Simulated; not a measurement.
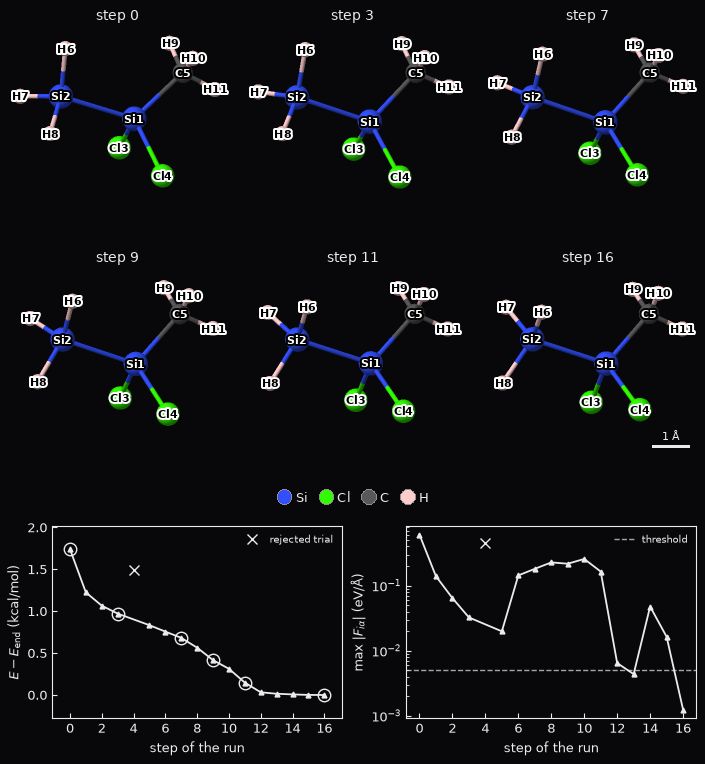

Frames of a relaxation of CH6Cl2Si2, marked on the history of the run. The picture is a ball-and-stick view, seen at a tilt.



Level of theory: RKS PBE0-D4/def2-TZVP.

Input file:
```yaml
crystal:
  periodic: [false, false, false]
  atoms:
    - {symbol: Si, position_ang: [-0.151986, 1.475113, -0.267553]}
    - {symbol: Si, position_ang: [1.878956, 0.304976, -0.294640]}
    - {symbol: Cl, position_ang: [-1.429300, 0.646408, -1.699040]}
    - {symbol: Cl, position_ang: [0.241942, 3.389449, -0.945641]}
    - {symbol: C, position_ang: [-1.088860, 1.627625, 1.319430]}
    - {symbol: H, position_ang: [2.365317, 0.045888, 1.084392]}
    - {symbol: H, position_ang: [1.772016, -0.959108, -1.065207]}
    - {symbol: H, position_ang: [2.880939, 1.169297, -0.979841]}
    - {symbol: H, position_ang: [-1.370446, 0.633419, 1.667563]}
    - {symbol: H, position_ang: [-0.458903, 2.107425, 2.072690]}
    - {symbol: H, position_ang: [-1.980064, 2.240081, 1.168169]}
basis:
  gaussian: {orbitals: def2-TZVP}
hamiltonian: {xc: pbe0, dispersion: d4}
relax: {f_tol: 0.005, max_steps: 200}
```

Run as
```bash
dft run in.yaml --threads 4 --pin off --events-out ev --progress --plain --max-ram 66560MiB --backend cuda --devices 0, --max-vram 37GiB
```

Q: Describe the path.

A: The largest move after the best rigid fit is that of H7, 0.96 Å. By element the largest moves are H 0.96 Å, Cl 0.46 Å, C 0.16 Å, Si 0.15 Å. Some distances before and after: Si1–Cl3 2.090 → 2.061 Å, Si1–Cl4 2.069 → 2.061 Å, Si1–Si2 2.344 → 2.337 Å, Si2–H8 1.490 → 1.485 Å. Among the angles between lasting bonds that change: Si2–Si1–C5 119.3° → 115.8°, Cl3–Si1–Cl4 105.0° → 108.0°, Si1–Si2–H7 111.6° → 109.5°. Among other motions, groups turn about Si1–Si2 by about 50°. After 15 accepted moves (16 points after the start) the energy has fallen by 1.74 kcal/mol. The largest force component goes from 0.61 to 0.0012 eV/Å. The line search rejected the trial step at point 4 of the run, counted from 0. The forces were under the threshold at step 13 (counted from 0), but the run went on from there. The run took about 22 s of wall time on a shared GPU. From step 0 to 3: H7 moves most (0.16 Å), energy −0.77 kcal/mol. From step 3 to 7: H7 moves most (0.28 Å), energy −0.29 kcal/mol. From step 7 to 9: H6 moves most (0.22 Å), energy −0.27 kcal/mol. From step 9 to 11: H6 moves most (0.20 Å), energy −0.27 kcal/mol. From step 11 to 16: H atoms move most (0.18 Å), energy −0.15 kcal/mol.

```csv
step,"E − E(0), kcal/mol","largest force component, eV/Å",note
0,0.00,0.6073,
1,-0.52,0.1395,
2,-0.67,0.0643,
3,-0.77,0.0325,
4,-0.25,0.4488,rejected
5,-0.91,0.0198,
6,-0.98,0.1435,
7,-1.06,0.1813,
8,-1.18,0.2277,
9,-1.32,0.2172,
10,-1.43,0.2573,
11,-1.59,0.1646,
12,-1.71,0.0065,
13,-1.73,0.0044,
14,-1.73,0.0477,
15,-1.74,0.0164,
16,-1.74,0.0012,
```

Hardware: one NVIDIA H100 GPU, with 4 threads of AMD EPYC 7R13. The host and GPU were shared with other jobs. The program was a development build.
